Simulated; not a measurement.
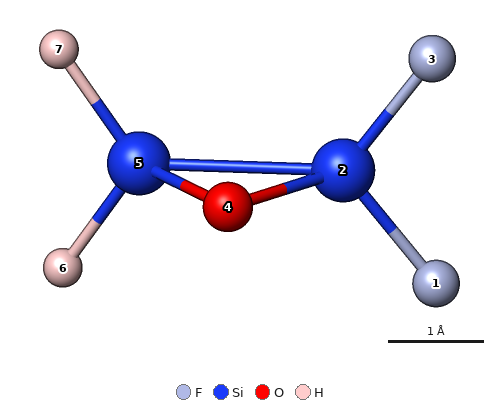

Figure 1. The starting structure (ball-and-stick view, seen at a tilt; atoms are numbered from 1 in the order of the input). Bond lengths as drawn: F–Si 1.58 Å, H–Si 1.48 Å, O–Si 1.65 to 1.72 Å and Si–Si 2.17 Å.

Geometry relaxation, with input and output: Si₂H₂OF₂ (charge −1) (part 1 of 2)

Si₂H₂OF₂, charge −1, multiplicity 2, computed with B3LYP/def2-SVP, UKS.

The geometry comes from this level: PBE0-D4/def2-TZVP. Figures and captions count atoms from 1; the log counts them from 0 in places.

### Output
```
The last accepted step is kept in runs//last_step.txt (removed where the run ends without a failure and the disk answers)
Functional definition: B3LYP
  name "B3LYP"
  parameter a0 = 0.2
  parameter ax = 0.72
  parameter ac = 0.81
  exchange = (1 - a0 - ax)*slater_x + ax*b88_x + a0*exact_x
  correlation = (1 - ac)*vwn_rpa_c + ac*lyp_c
859 factors; integrals over basis functions are off by at most 3.5e-4 eV
mean field evaluation 1: about -23258.2187 eV, gradient 2.5e1 eV
mean field evaluation 2: about -23250.3172 eV, gradient 5.2e1 eV
mean field evaluation 4: about -23261.3103 eV, gradient 2.5e0 eV
mean field evaluation 8: about -23261.3427 eV, gradient 1.2e-1 eV
mean field evaluation 16: about -23261.3429 eV, gradient 1.3e-4 eV
mean field -23261.34290935 eV, -854.8385848141 hartree, gradient 7.1e-5 eV, S^2 0.755687; 0 other end points of the search recorded, 0 dependent functions left out
the calculation of the forces begins
reference -23261.34315701 eV, -854.8385939153 hartree; 29, 28 occupied and 59, 60 virtual orbitals, 859 factors
relax step   1: F+E_penalty+E_count = -23261.34290935 eV  Δ(F+E_penalty+E_count) = +0.000e0 eV  max|allowed force component| = 2.634e0 eV/Å  Δτ_max = 0.0000 Å  (29 SCF iters, accepted)
these checks for a lower state are left out or cut short: starts, cluster_reference, orbital_swaps, neighbouring_geometries, increment
859 factors; integrals over basis functions are off by at most 4.3e-4 eV
mean field -23262.57762368 eV, -854.8839597288 hartree, gradient 2.6e-5 eV, S^2 0.759279; 0 other end points of the search recorded, 0 dependent functions left out
[... from here on the field's lines of each further geometry are left out, up to the last ...]
relax step   2: F+E_penalty+E_count = -23262.57762368 eV  Δ(F+E_penalty+E_count) = -1.235e0 eV  max|allowed force component| = 1.697e0 eV/Å  Δτ_max = 0.1949 Å  (36 SCF iters, accepted)
relax step   3: F+E_penalty+E_count = -23262.89301149 eV  Δ(F+E_penalty+E_count) = -3.154e-1 eV  max|allowed force component| = 9.525e-1 eV/Å  Δτ_max = 0.1945 Å  (35 SCF iters, accepted)
relax step   4: F+E_penalty+E_count = -23262.95267487 eV  Δ(F+E_penalty+E_count) = -5.966e-2 eV  max|allowed force component| = 6.098e-1 eV/Å  Δτ_max = 0.0944 Å  (34 SCF iters, accepted)
relax step   5: F+E_penalty+E_count = -23262.97216226 eV  Δ(F+E_penalty+E_count) = -1.949e-2 eV  max|allowed force component| = 3.497e-1 eV/Å  Δτ_max = 0.0281 Å  (30 SCF iters, accepted)
relax step   6: F+E_penalty+E_count = -23262.98066582 eV  Δ(F+E_penalty+E_count) = -8.504e-3 eV  max|allowed force component| = 4.101e-1 eV/Å  Δτ_max = 0.0500 Å  (35 SCF iters, accepted)
relax step   7: F+E_penalty+E_count = -23262.98203791 eV  Δ(F+E_penalty+E_count) = -1.372e-3 eV  max|allowed force component| = 2.575e-1 eV/Å  Δτ_max = 0.0269 Å  (34 SCF iters, accepted)
relax step   8: F+E_penalty+E_count = -23262.98634204 eV  Δ(F+E_penalty+E_count) = -4.304e-3 eV  max|allowed force component| = 4.757e-2 eV/Å  Δτ_max = 0.0158 Å  (32 SCF iters, accepted)
relax step   9: F+E_penalty+E_count = -23262.98655435 eV  Δ(F+E_penalty+E_count) = -2.123e-4 eV  max|allowed force component| = 8.256e-3 eV/Å  Δτ_max = 0.0051 Å  (28 SCF iters, accepted)
relax step  10: F+E_penalty+E_count = -23262.98661931 eV  Δ(F+E_penalty+E_count) = -6.496e-5 eV  max|allowed force component| = 6.790e-3 eV/Å  Δτ_max = 0.0191 Å  (31 SCF iters, accepted)
relax step  11: F+E_penalty+E_count = -23262.98663061 eV  Δ(F+E_penalty+E_count) = -1.130e-5 eV  max|allowed force component| = 2.667e-3 eV/Å  Δτ_max = 0.0010 Å  (26 SCF iters, accepted)
relax step  12: F+E_penalty+E_count = -23262.98665687 eV  Δ(F+E_penalty+E_count) = -2.626e-5 eV  max|allowed force component| = 7.393e-3 eV/Å  Δτ_max = 0.0041 Å  (29 SCF iters, accepted)
relax step  13: F+E_penalty+E_count = -23262.98679063 eV  Δ(F+E_penalty+E_count) = -1.338e-4 eV  max|allowed force component| = 3.452e-2 eV/Å  Δτ_max = 0.0216 Å  (31 SCF iters, accepted)
relax step  14: F+E_penalty+E_count = -23262.97912633 eV  Δ(F+E_penalty+E_count) = +7.664e-3 eV  max|allowed force component| = 3.709e-1 eV/Å  Δτ_max = 0.1956 Å  (35 SCF iters, rejected (line search))
relax step  15: F+E_penalty+E_count = -23262.98739650 eV  Δ(F+E_penalty+E_count) = -6.059e-4 eV  max|allowed force component| = 6.274e-2 eV/Å  Δτ_max = 0.0540 Å  (30 SCF iters, accepted)
relax step  16: F+E_penalty+E_count = -23262.98930416 eV  Δ(F+E_penalty+E_count) = -1.908e-3 eV  max|allowed force component| = 1.056e-1 eV/Å  Δτ_max = 0.0976 Å  (33 SCF iters, accepted)
relax step  17: F+E_penalty+E_count = -23262.99030253 eV  Δ(F+E_penalty+E_count) = -9.984e-4 eV  max|allowed force component| = 1.348e-1 eV/Å  Δτ_max = 0.0397 Å  (32 SCF iters, accepted)
relax step  18: F+E_penalty+E_count = -23262.99315435 eV  Δ(F+E_penalty+E_count) = -2.852e-3 eV  max|allowed force component| = 8.397e-2 eV/Å  Δτ_max = 0.0843 Å  (32 SCF iters, accepted)
relax step  19: F+E_penalty+E_count = -23262.98876634 eV  Δ(F+E_penalty+E_count) = +4.388e-3 eV  max|allowed force component| = 3.187e-1 eV/Å  Δτ_max = 0.0389 Å  (32 SCF iters, rejected (line search))
relax step  20: F+E_penalty+E_count = -23262.99417295 eV  Δ(F+E_penalty+E_count) = -1.019e-3 eV  max|allowed force component| = 1.084e-2 eV/Å  Δτ_max = 0.0188 Å  (31 SCF iters, accepted)
the calculation of the forces begins
reference -23262.99445117 eV, -854.8992778565 hartree; 29, 28 occupied and 59, 60 virtual orbitals, 859 factors
relax step  21: F+E_penalty+E_count = -23262.99419895 eV  Δ(F+E_penalty+E_count) = -2.600e-5 eV  max|allowed force component| = 8.069e-3 eV/Å  Δτ_max = 0.0026 Å  (29 SCF iters, accepted)
```

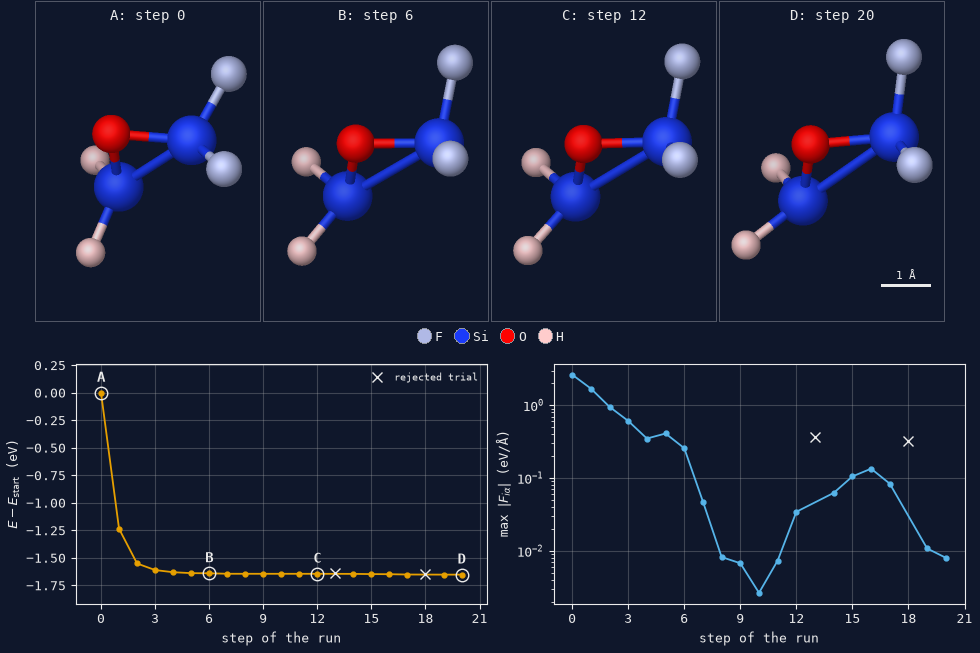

Figure 2. Frames of the relaxation (ball-and-stick view, seen at a tilt) above the curves, on which the letters mark them (the first geometry is step 0 here and step 1 in the log).

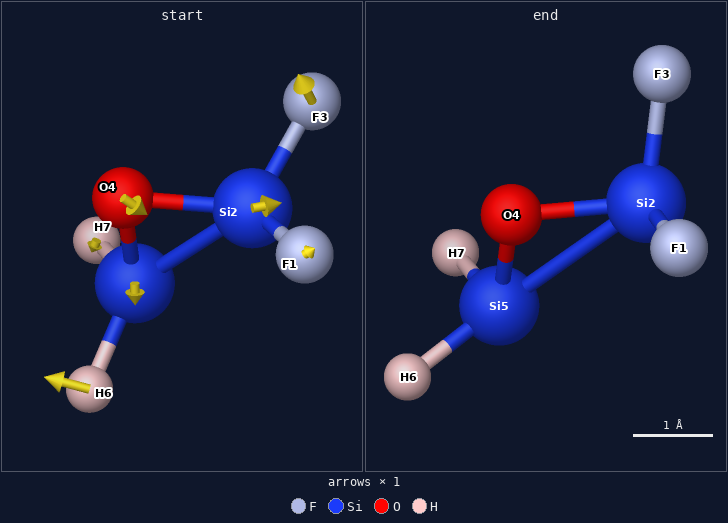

Figure 3. Before (left) and after (right) the relaxation, at one scale (ball-and-stick view, seen at a tilt). The yellow arrows give the displacements, at true length. H6 moves most after the best rigid fit: 0.60 Å. By element the largest moves are H 0.60 Å, F 0.58 Å, O 0.43 Å, Si 0.41 Å. Among the contacts that change: Si2–Si5 2.174 → 2.597 Å, F1–Si2 1.578 → 1.673 Å, Si2–O4 1.648 → 1.714 Å, Si5–H6 1.482 → 1.527 Å. Among the angles that change: Si2–O4–Si5 80.4° → 98.8°, F3–Si2–O4 114.7° → 102.0°, F1–Si2–O4 114.7° → 102.9°. The energy falls by 1.651 eV in 20 geometry steps. Largest force component: 2.6 eV/Å at the start, 0.0081 eV/Å at the end. The line search rejected the trial steps at points 13, 18 (counted from 0) and went back. (Atoms are counted from 1 in the order of the input.)

```
859 factors; integrals over basis functions are off by at most 5.3e-4 eV
mean field -23262.99419895 eV, -854.8992685876 hartree, gradient 2.7e-5 eV, S^2 0.758391; 1 other end points of the search recorded, 0 dependent functions left out
the calculation of the forces begins
reference -23262.99445117 eV, -854.8992778565 hartree; 29, 28 occupied and 59, 60 virtual orbitals, 859 factors
Total energy: -23262.99445117 eV, -854.8992778565 hartree
Atom 0 at     0.433296    -1.780520     1.723900 Å, force    -0.002661     0.001855     0.001468 eV/Å
Atom 1 at    -0.262729    -1.296903     0.281986 Å, force     0.007743     0.007189     0.000251 eV/Å
Atom 2 at     0.337643    -2.511372    -0.701852 Å, force    -0.001348    -0.002731    -0.002805 eV/Å
Atom 3 at     0.702037     0.042828    -0.177781 Å, force     0.001098    -0.006676    -0.001659 eV/Å
Atom 4 at    -0.487120     1.262890    -0.092620 Å, force    -0.008069    -0.006753     0.005010 eV/Å
Atom 5 at     0.216843     2.516825     0.421207 Å, force     0.003706     0.005590     0.003059 eV/Å
Atom 6 at    -0.878470     1.698252    -1.500441 Å, force    -0.000469     0.001526    -0.005325 eV/Å
Dipole moment:    -0.007220    -0.076386     0.025888 e Å
```

### Trajectory as extended XYZ (Å, eV, eV/Å), 21 frames, from step=1 to step=21
```
7
Properties=species:S:1:pos:R:3:forces:R:3 step=1 energy=-23261.34291
F     0.4242   -1.6121    1.6938    1.4949  -1.4068   2.4583
Si    0.0379   -1.0260    0.2801   -2.3669   0.8931   0.3667
F    -0.1942   -2.2880   -0.6391    0.3714  -2.6337  -1.7808
O     1.1035    0.0779   -0.3221    1.9620  -0.1920  -0.4645
Si   -0.3048    1.0586   -0.2328   -2.4610   2.6173  -0.1076
H    -0.2023    2.1888    0.7200    0.5747   0.4436   0.0466
H    -0.8028    1.5328   -1.5455    0.4249   0.2785  -0.5188
7
Properties=species:S:1:pos:R:3:forces:R:3 step=2 energy=-23262.57762
F     0.5551   -1.7395    1.6967    0.8724  -0.3658   0.7888
Si   -0.0811   -1.1048    0.3345   -1.3976  -0.4421   0.4974
F    -0.0636   -2.4158   -0.6374    0.4527  -0.8237  -0.7945
O     0.9274    0.0782   -0.2755    0.5289  -0.0805  -0.1169
Si   -0.4816    1.0990   -0.1976   -1.0233   1.6970  -0.2207
H    -0.1022    2.3299    0.6300    0.2766   0.0002  -0.1031
H    -0.6924    1.6851   -1.5963    0.2902   0.0149  -0.0511
7
Properties=species:S:1:pos:R:3:forces:R:3 step=3 energy=-23262.89301
F     0.6820   -1.7916    1.6837   -0.2943   0.2154  -0.1293
Si   -0.2158   -1.1838    0.3930    0.8628  -0.8365   0.0132
F     0.0608   -2.4706   -0.6600   -0.2278   0.2886   0.1221
O     0.7404    0.0678   -0.2229   -0.7442  -0.0809   0.2206
Si   -0.6148    1.1929   -0.1895    0.9525   0.4327  -0.3777
H     0.0003    2.3818    0.5911   -0.3253  -0.0652  -0.1163
H    -0.5914    1.7354   -1.6409   -0.2236   0.0459   0.2673
7
Properties=species:S:1:pos:R:3:forces:R:3 step=4 energy=-23262.95268
F     0.6870   -1.8368    1.7114   -0.0338   0.1190  -0.1926
Si   -0.1926   -1.2504    0.4062   -0.1338  -0.2664   0.1125
F     0.0586   -2.5238   -0.6600    0.0429   0.2031   0.0971
O     0.7323    0.0237   -0.2080   -0.3753   0.6098  -0.0771
Si   -0.5484    1.2374   -0.2200    0.3092  -0.4146   0.0382
H    -0.0452    2.4604    0.5656    0.0637  -0.1601  -0.1087
H    -0.6302    1.8214   -1.6407    0.1272  -0.0908   0.1307
7
Properties=species:S:1:pos:R:3:forces:R:3 step=5 energy=-23262.97216
F     0.6909   -1.8205    1.7026   -0.0172   0.0632  -0.0847
Si   -0.2011   -1.2451    0.4069   -0.0439  -0.1818   0.0642
F     0.0639   -2.5059   -0.6636    0.0154   0.0989   0.0383
O     0.7171    0.0347   -0.2072   -0.3064   0.3233  -0.0124
Si   -0.5668    1.2253   -0.2116    0.3497  -0.2215  -0.0285
H    -0.0318    2.4380    0.5553   -0.0016  -0.0441   0.0009
H    -0.6107    1.8056   -1.6281    0.0040  -0.0380   0.0222
```

Timing: the run behind this (7 atoms in its input) needed 87 s of wall time on one thread of Intel Xeon Platinum 8488C (Sapphire Rapids). The command was `dft run molecule.yaml --threads 1 --pin off --max-ram 3480MiB --events-out events.jsonl --progress --plain --runs-dir runs`. The host was shared, so the time is rough. The program was a development build.
